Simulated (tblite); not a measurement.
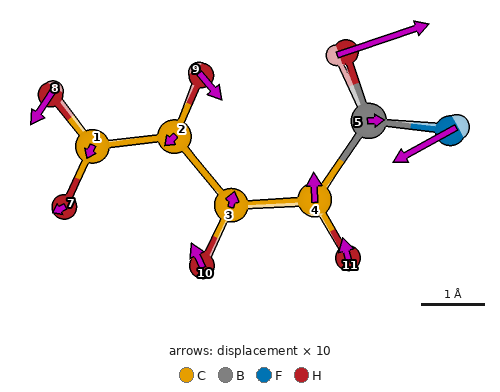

This is a relaxation of C4H6BF. The starting structure is drawn faded, the final one solid; purple arrows show the displacements, magnified 10 times. The two geometries are superimposed by the best rigid fit.

A ball-and-stick model, seen face on.

The calculation used tblite 0.8.0, GFN2-xTB geometry optimisation, gas phase. 

**Describe the change and its energy.**

Over 36 geometry steps the energy falls by 31.8 kJ/mol. An H atom moves most after the best rigid fit: 0.16 Å. By element the largest moves are H 0.16 Å, F 0.12 Å, C 0.05 Å, B 0.03 Å. Some distances before and after: B–F 1.452 → 1.324 Å, B–C 1.568 → 1.544 Å, C–C 1.461 → 1.441 Å, C–H 1.086 → 1.076 Å. Bond angles that change, for instance: C–C–H 122.1° → 116.9°, C–B–H 122.9° → 127.3°, C–C–H 116.8° → 120.4°.

Cost: the GFN2-xTB geometry optimisation behind this (12 atoms in its input) needed 0.23 s of wall time on one thread of Arm Neoverse N1, with a peak memory of 0.18 GiB. The host was shared, so the time is rough.
